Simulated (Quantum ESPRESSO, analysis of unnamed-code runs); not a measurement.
## BN (F-43m):Be_B (0), modes by finite differences (Quantum ESPRESSO)

Aim: the highest vibrational modes at Be_B in BN (F-43m), charge 0, from forces under small displacements. Model: a cell of 128 host atoms with 1 B taken out and 1 Be put in.

Calculated with Quantum ESPRESSO 7.5; Quantum ESPRESSO plane-wave DFT, PBE, GBRV 1.5 PBE potentials; relaxation and finite-displacement force constants of a defect supercell.

**1. The structure**

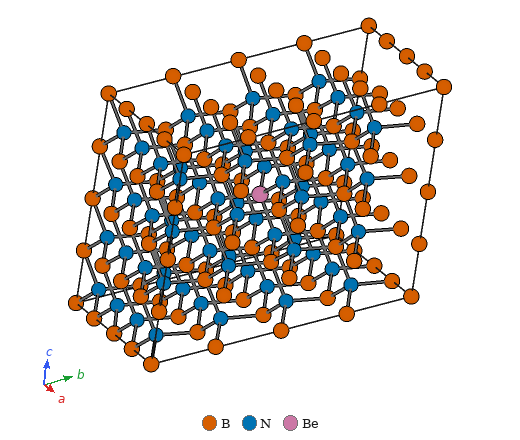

The cell as given, slightly off an axis (boron orange, nitrogen blue, beryllium pink). Bonds to atoms that aren't drawn are left out. Some periodic images of atoms are drawn too.

The cell holds 128 atoms: 63 B, 64 N and 1 Be. Its edges and angles: a = 10.251 Å, b = 10.251 Å, c = 10.251 Å, α = 60.0°, β = 60.0°, γ = 60.0°. It derives from BN. Nearest the centre at fractional (0.500, 0.500, 0.500): Be85 at 0.03 Å, N54 at 1.57 Å, N86 at 1.57 Å, N78 at 1.58 Å, N84 at 1.61 Å, B115 at 2.54 Å, B79 at 2.54 Å, B117 at 2.54 Å.

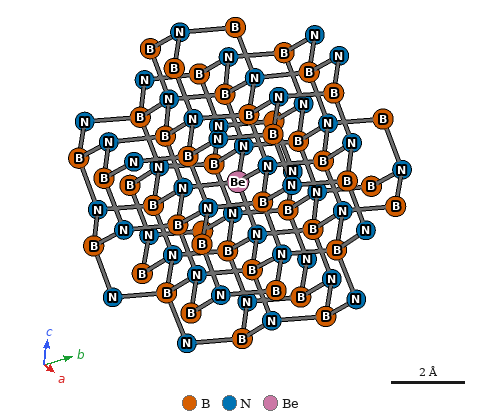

The atoms within 5 Å of the centre.

The host's cell was relaxed beforehand at this level; the supercell's shortest repeat is 10.3 Å, and it is sampled at the zone centre.

**2. Relaxation**

Harmonic modes want a structure without forces; the start is slightly displaced and has no symmetry.

File pw.in:

```
&CONTROL
  calculation = 'relax'
  prefix = 'pwscf'
  outdir = './tmp'
  pseudo_dir = './pseudo'
  tprnfor = .true.
  disk_io = 'low'
  nstep = 90
  forc_conv_thr = 0.00047
  etot_conv_thr = 0.0001
/
&SYSTEM
  ibrav = 0
  nat = 128
  ntyp = 3
  ecutwfc = 45
  ecutrho = 360
  nbnd = 265
  occupations = 'smearing'
  smearing = 'fd'
  degauss = 0.00073499
  nspin = 2
  starting_magnetization(1) = 0.1667
  starting_magnetization(2) = 0.1
  starting_magnetization(3) = 0.125
  tot_magnetization = 1
  nosym = .true.
/
&ELECTRONS
  conv_thr = 1d-07
  electron_maxstep = 100
  mixing_beta = 0.3
/
&IONS
  ion_dynamics = 'bfgs'
/
ATOMIC_SPECIES
B     10.8100 b_pbe_v1.4.uspp.F.UPF
N     14.0070 n_pbe_v1.2.uspp.F.UPF
Be     9.0122 be_pbe_v1.4.uspp.F.UPF
CELL_PARAMETERS angstrom
   0.0000000000    7.2487577821    7.2487577821
   7.2487577821    0.0000000000    7.2487577821
   7.2487577821    7.2487577821    0.0000000000
ATOMIC_POSITIONS angstrom
B      0.0000184523    0.0044811831   -0.0041120678
N      0.8927358452    0.8992746610    0.8912200244
[... 43 atom lines left out ...]
N      6.3642886667    6.3416759858    4.5263648697
B      7.2463597776    7.2341304973    3.6408576925
N      8.1467091259    8.1540846487    4.5185741678
[... 3 atom lines left out ...]
N      6.3427824458    4.5248446112    6.3381642336
B      7.2280791619    5.4244656477    5.4613791998
N      8.1447840066    6.3268516525    6.3477229543
B      9.0820563106    7.2269474176    5.4334405089
N      9.9575611621    8.1284372128    6.3536869600
[... 2 atom lines left out ...]
B      7.2321338702    3.6061373497    7.2687907599
N      8.1472459343    4.5348488192    8.1543456484
B      9.0543300496    5.4289489220    7.2582090210
N      9.9625139363    6.3403914046    8.1551858282
B     10.8907842980    7.2589654467    7.2544967861
[... 12 atom lines left out ...]
N      4.5365715419    6.3278236352    6.3327921775
B      5.4215826912    7.2354581541    5.4394994554
N      6.3309184401    8.1601934992    6.3477593982
B      7.2791351969    9.0400553920    5.4498868723
N      8.1535101855    9.9668315045    6.3209151020
[... 2 atom lines left out ...]
B      5.4362462481    5.4035621015    7.2383766939
N      6.3131311102    6.2938914831    8.1469007746
Be     7.2687611799    7.2494645807    7.2311695965
N      8.1407420069    8.1718117033    8.1572169042
B      9.0616672163    9.0601453008    7.2493337860
[... 3 atom lines left out ...]
B      7.2486474078    5.4166986533    9.0867768023
N      8.1767586064    6.3357093029    9.9786177679
B      9.0666273687    7.2095543902    9.0647031979
[... 13 atom lines left out ...]
B      3.6115629583    7.2620265576    7.2371988020
N      4.5391293150    8.1777190667    8.1501485610
B      5.4275446928    9.0638187115    7.2487273467
N      6.3277588141    9.9739557416    8.1850852457
B      7.2448861022   10.8700935302    7.2330838018
[... 3 atom lines left out ...]
B      5.4658521007    7.2458068561    9.0520521407
N      6.3223645934    8.1554781111    9.9892291136
B      7.2631517128    9.0468158590    9.0481165969
[... 5 atom lines left out ...]
B      7.2195576059    7.2276222708   10.8859562620
[... 4 atom lines left out ...]
N     11.7619586085   11.7809767245   11.7619676931
K_POINTS gamma
```

Command:

```sh
$ OMP_NUM_THREADS=1 mpirun -n 4 pw.x -in pw.in > pw.out
```

Output:

```text
[shortened: banners, details of potentials and solvers, and blank lines are left out]
     gamma-point specific algorithms are used
     one sub-group per band group will be used
     scalapack distributed-memory algorithm (size of sub-group:  2*  2 procs)
     bravais-lattice index     =            0
     lattice parameter (alat)  =      19.3721  a.u.
     unit-cell volume          =    5140.6420 (a.u.)^3
     number of atoms/cell      =          128
     number of atomic types    =            3
     number of electrons       =       513.00 (up: 257.00, down: 256.00)
     number of Kohn-Sham states=          265
     kinetic-energy cutoff     =      45.0000  Ry
     charge density cutoff     =     360.0000  Ry
     scf convergence threshold =      1.0E-07
     mixing beta               =       0.3000
     number of iterations used =            8  plain     mixing
     energy convergence thresh.=      1.0E-04
     force convergence thresh. =      4.7E-04
     Exchange-correlation=  SLA  PW   PBX  PBC
                           (   1   4   3   4   0   0   0)
     nstep                     =           90
     crystal axes: (cart. coord. in units of alat)
               a(1) = (   0.000000   0.707107   0.707107 )
               a(2) = (   0.707107   0.000000   0.707107 )
               a(3) = (   0.707107   0.707107   0.000000 )
     PseudoPot. # 1 for B  read from file:
     b_pbe_v1.4.uspp.F.UPF
     Pseudo is Ultrasoft + core correction, Zval =  3.0
     PseudoPot. # 2 for N  read from file:
     n_pbe_v1.2.uspp.F.UPF
     Pseudo is Ultrasoft + core correction, Zval =  5.0
     PseudoPot. # 3 for Be read from file:
     be_pbe_v1.4.uspp.F.UPF
     Pseudo is Ultrasoft, Zval =  4.0
[...]
atomic species   valence    mass     pseudopotential
     B                 3.00    10.81000     B ( 1.00)
     N                 5.00    14.00700     N ( 1.00)
     Be                4.00     9.01220     Be( 1.00)
     Starting magnetic structure
     atomic species   magnetization
     B               0.167
     N               0.100
     Be              0.125
     No symmetry found
     site n.     atom                  positions (alat units)
         1        B      tau(   1) = (   0.0000018   0.0004371  -0.0004011  )
         2        N      tau(   2) = (   0.0870852   0.0877231   0.0869373  )
         3        B      tau(   3) = (   0.1768647   0.1787377  -0.0007202  )
         4        N      tau(   4) = (   0.2642571   0.2658818   0.0889106  )
[...]
number of k points=     1  Fermi-Dirac smearing, width (Ry)=  0.0007
                       cart. coord. in units 2pi/alat
        k(    1) = (   0.0000000   0.0000000   0.0000000), wk =   1.0000000
     Dense  grid:   296526 G-vectors     FFT dimensions: ( 120, 120, 120)
     Smooth grid:   105016 G-vectors     FFT dimensions: (  90,  90,  90)
     Generating pointlists ...
     new r_m :   0.0611 (alat units)  1.1835 (a.u.) for type    1
     new r_m :   0.0611 (alat units)  1.1835 (a.u.) for type    2
     new r_m :   0.0623 (alat units)  1.2074 (a.u.) for type    3
     starting charge     512.9815, renormalised to     513.0000
     Self-consistent Calculation
     iteration #  1     ecut=    45.00 Ry     beta= 0.30
     total energy              =   -1729.41440214 Ry
     estimated scf accuracy    <      15.20163180 Ry
     total magnetization       =     1.00 Bohr mag/cell
     absolute magnetization    =     1.69 Bohr mag/cell
     iteration #  2     ecut=    45.00 Ry     beta= 0.30
     total energy              =   -1730.11491299 Ry
     estimated scf accuracy    <       2.84216957 Ry
     total magnetization       =     1.00 Bohr mag/cell
[...]
[... 72 further cycles ...]
[...]
iteration #  7     ecut=    45.00 Ry     beta= 0.30
     total energy              =   -1730.81064442 Ry
     estimated scf accuracy    <          1.9E-09 Ry
     total magnetization       =     1.00 Bohr mag/cell
     absolute magnetization    =     1.13 Bohr mag/cell
     iteration #  8     ecut=    45.00 Ry     beta= 0.30
     Magnetic moment per site  (integrated on atomic sphere of radius R)
     atom   1 (R=0.061)  charge=  0.9549  magn=  0.0000
     atom   2 (R=0.061)  charge=  3.0812  magn=  0.0062
     atom   3 (R=0.061)  charge=  0.9551  magn= -0.0001
     atom   4 (R=0.061)  charge=  3.0808  magn=  0.0074
[...]
End of self-consistent calculation
 ------ SPIN UP ------------
          k = 0.0000 0.0000 0.0000 ( 13115 PWs)   bands (ev):
   -85.1619  -9.1078  -7.7083  -7.6835  -7.6816  -7.6809  -7.6385  -7.6366
    -7.6363  -7.5138  -7.1843  -7.1840  -7.1653  -7.1493  -7.1490  -6.8871
    -5.5099  -5.5096  -5.5021  -5.4906  -5.4904  -5.4897  -5.4890  -5.4886
    -5.4592  -5.4571  -5.4567  -5.3038  -4.9321  -4.9306  -4.9305  -4.9182
[...]
17.8650
 ------ SPIN DOWN ----------
          k = 0.0000 0.0000 0.0000 ( 13115 PWs)   bands (ev):
   -85.1582  -9.0937  -7.6926  -7.6667  -7.6661  -7.6653  -7.6235  -7.6233
    -7.6232  -7.5008  -7.1694  -7.1691  -7.1454  -7.1342  -7.1339  -6.8651
    -5.4929  -5.4926  -5.4803  -5.4747  -5.4739  -5.4738  -5.4718  -5.4711
    -5.4405  -5.4400  -5.4396  -5.2862  -4.9126  -4.9125  -4.9116  -4.9031
[...]
17.8678
     the spin up/dw Fermi energies are    11.5159   11.1609 ev
!    total energy              =   -1730.81064442 Ry
     estimated scf accuracy    <          4.1E-10 Ry
     smearing contrib. (-TS)   =      -0.00004214 Ry
     internal energy E=F+TS    =   -1730.81060229 Ry
     The total energy is F=E-TS. E is the sum of the following terms:
     one-electron contribution =     268.35110785 Ry
     hartree contribution      =     237.14071110 Ry
     xc contribution           =    -549.22619309 Ry
     ewald contribution        =   -1687.07622815 Ry
     total magnetization       =     1.00 Bohr mag/cell
     absolute magnetization    =     1.13 Bohr mag/cell
     convergence has been achieved in   8 iterations
     Forces acting on atoms (cartesian axes, Ry/au):
     atom    1 type  1   force =    -0.00011713   -0.00010978    0.00008641
     atom    2 type  2   force =    -0.00008022   -0.00028992    0.00018616
     atom    3 type  1   force =     0.00000122   -0.00012958    0.00019852
     atom    4 type  2   force =    -0.00001970   -0.00013345    0.00019002
[...]
Total force =     0.002859     Total SCF correction =     0.000014
     Energy error            =      3.9E-05 Ry
     Gradient error          =      5.0E-04 Ry/Bohr
     number of scf cycles    =   9
     number of bfgs steps    =   8
     energy             old  =   -1730.8106054409 Ry
     energy             new  =   -1730.8106444229 Ry
     CASE: energy            _new < energy            _old
     new trust radius        =       0.0019618798 bohr
     new conv_thr            =       0.0000000010 Ry
ATOMIC_POSITIONS (angstrom)
B               -0.0016385687       -0.0003622383       -0.0020339656
N                0.9024166681        0.9039472459        0.9056197168
B                1.8114523574        1.8131431957       -0.0029547419
N                2.7140201438        2.7155800412        0.9062371483
[...]
Generating pointlists ...
     Self-consistent Calculation
     iteration #  1     ecut=    45.00 Ry     beta= 0.30
     total energy              =   -1730.81065413 Ry
     estimated scf accuracy    <       0.00000326 Ry
     total magnetization       =     1.00 Bohr mag/cell
     absolute magnetization    =     1.13 Bohr mag/cell
     iteration #  2     ecut=    45.00 Ry     beta= 0.30
     total energy              =   -1730.81065422 Ry
     estimated scf accuracy    <       0.00000081 Ry
     total magnetization       =     1.00 Bohr mag/cell
[...]
iteration #  6     ecut=    45.00 Ry     beta= 0.30
     total energy              =   -1730.81065429 Ry
     estimated scf accuracy    <          1.7E-09 Ry
     total magnetization       =     1.00 Bohr mag/cell
     absolute magnetization    =     1.13 Bohr mag/cell
     iteration #  7     ecut=    45.00 Ry     beta= 0.30
     Magnetic moment per site  (integrated on atomic sphere of radius R)
     atom   1 (R=0.061)  charge=  0.9550  magn=  0.0000
     atom   2 (R=0.061)  charge=  3.0811  magn=  0.0062
     atom   3 (R=0.061)  charge=  0.9550  magn= -0.0001
     atom   4 (R=0.061)  charge=  3.0808  magn=  0.0074
[...]
End of self-consistent calculation
 ------ SPIN UP ------------
          k = 0.0000 0.0000 0.0000 ( 13115 PWs)   bands (ev):
   -85.1624  -9.1078  -7.7078  -7.6834  -7.6813  -7.6811  -7.6385  -7.6366
    -7.6365  -7.5139  -7.1843  -7.1842  -7.1652  -7.1493  -7.1492  -6.8870
    -5.5098  -5.5098  -5.5019  -5.4906  -5.4905  -5.4899  -5.4888  -5.4887
    -5.4590  -5.4568  -5.4567  -5.3039  -4.9322  -4.9306  -4.9305  -4.9181
[...]
17.8644
 ------ SPIN DOWN ----------
          k = 0.0000 0.0000 0.0000 ( 13115 PWs)   bands (ev):
   -85.1587  -9.0937  -7.6922  -7.6665  -7.6658  -7.6656  -7.6235  -7.6234
    -7.6233  -7.5009  -7.1694  -7.1693  -7.1453  -7.1342  -7.1341  -6.8650
    -5.4928  -5.4928  -5.4801  -5.4749  -5.4741  -5.4739  -5.4715  -5.4713
    -5.4403  -5.4397  -5.4396  -5.2863  -4.9126  -4.9124  -4.9117  -4.9031
[...]
17.8672
     the spin up/dw Fermi energies are    11.5153   11.1611 ev
!    total energy              =   -1730.81065429 Ry
     estimated scf accuracy    <          3.4E-10 Ry
     smearing contrib. (-TS)   =      -0.00004071 Ry
     internal energy E=F+TS    =   -1730.81061358 Ry
     The total energy is F=E-TS. E is the sum of the following terms:
     one-electron contribution =     268.35168235 Ry
     hartree contribution      =     237.14044207 Ry
     xc contribution           =    -549.22622025 Ry
     ewald contribution        =   -1687.07651775 Ry
     total magnetization       =     1.00 Bohr mag/cell
     absolute magnetization    =     1.13 Bohr mag/cell
     convergence has been achieved in   7 iterations
     Forces acting on atoms (cartesian axes, Ry/au):
     atom    1 type  1   force =    -0.00002819   -0.00014450    0.00007548
     atom    2 type  2   force =     0.00000479   -0.00013631    0.00013888
     atom    3 type  1   force =     0.00001967   -0.00015966    0.00017984
     atom    4 type  2   force =    -0.00000575   -0.00007976    0.00012762
[...]
Total force =     0.002058     Total SCF correction =     0.000021
     Energy error            =      9.9E-06 Ry
     Gradient error          =      3.5E-04 Ry/Bohr
     bfgs converged in  10 scf cycles and   9 bfgs steps
     (criteria: energy <  1.0E-04 Ry, force <  4.7E-04 Ry/Bohr)
     End of BFGS Geometry Optimization
     Final energy             =   -1730.8106542941 Ry
Begin final coordinates
ATOMIC_POSITIONS (angstrom)
B               -0.0016385687       -0.0003622383       -0.0020339656
N                0.9024166681        0.9039472459        0.9056197168
B                1.8114523574        1.8131431957       -0.0029547419
N                2.7140201438        2.7155800412        0.9062371483
[...]
End final coordinates
   JOB DONE.
```

Wall time 13 min (4 MPI ranks of Intel Xeon Platinum 8488C (Sapphire Rapids), shared host); peak memory 1.9 GiB; 53 min of CPU time.

(Continued in part 2 of 2.)

[Logs are printed without paths, hosts, clocks, repeated set-up lines and the standing remarks that a program may print on its own settings, such as how far it seeks lower states.]

[Hosts, paths, dates, database ids (printed as entryN), source tags and the programs' standing remarks are cut or masked in the printed files.]
